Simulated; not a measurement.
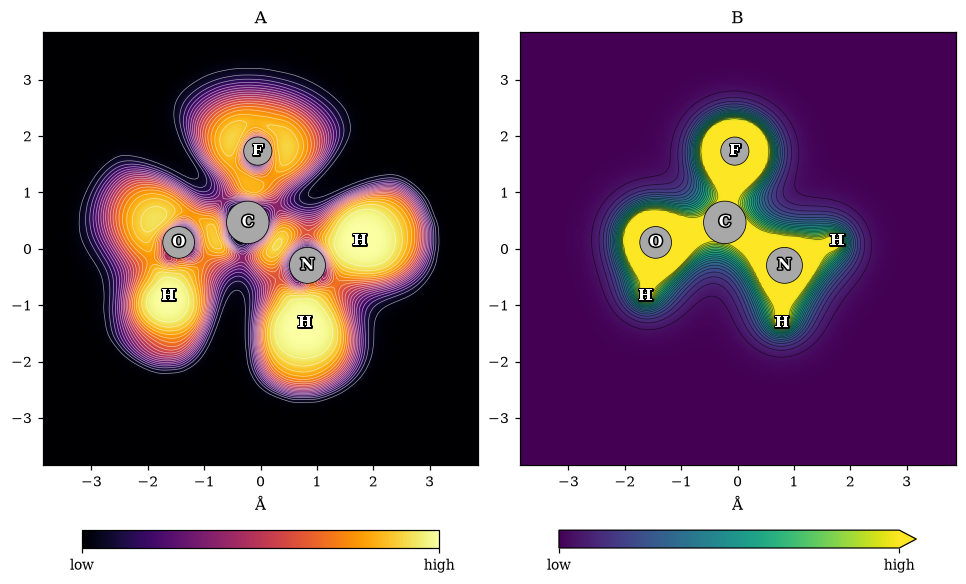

CH3FNO (SMILES [NH2+]=C(O)F) (charge +1): 2 fields on the molecular plane, with unlabelled colour scales. Grey discs cover the atomic cores.

Geometry: B3LYP-D3(BJ)/def2-SVP.

Theory: isolated molecule in a Gaussian basis; Kohn-Sham density functional theory, functional PBE0.

Input file:

```
crystal:
  periodic: [false, false, false]
  atoms:
    - {symbol: C, position_ang: [-1.528654, 0.738738, 0.801215]}
    - {symbol: F, position_ang: [-2.629062, 1.311613, 1.103403]}
    - {symbol: "N", position_ang: [-1.546500, -0.141892, -0.161001]}
    - {symbol: O, position_ang: [-0.532326, 1.118219, 1.503683]}
    - {symbol: H, position_ang: [-0.714998, -0.646802, -0.467635]}
    - {symbol: H, position_ang: [-2.428692, -0.344224, -0.637720]}
    - {symbol: H, position_ang: [0.332655, 0.709225, 1.311044]}
basis:
  gaussian: {orbitals: def2-TZVPD}
hamiltonian: {xc: pbe0}
total_charge: 1
output: {forces: true, orbitals: {seedname: orbitals}}
```

Launched as:

```sh
dft run input.yaml --threads 1 --pin off --max-ram 2610MiB --events-out events.jsonl --progress --plain --runs-dir runs
```

> Match the panels to the quantities (electron density and electron localisation function).

Panel A: electron localisation function. Panel B: electron density. From the grid: C–O (1.28 Å): ρ at the midpoint is about 2.9 e/Å³; the ELF peaks at about 0.90 between the atoms: a polar covalent bond. C–F (1.28 Å): ρ at the midpoint is about 2.8 e/Å³; the ELF peaks at about 0.85 between the atoms; a shared but strongly polarised pair.

The run behind this (7 atoms in its input) took 5.4 s (wall time) on one thread of Arm Neoverse V1. The host was shared, and the program was a development build.
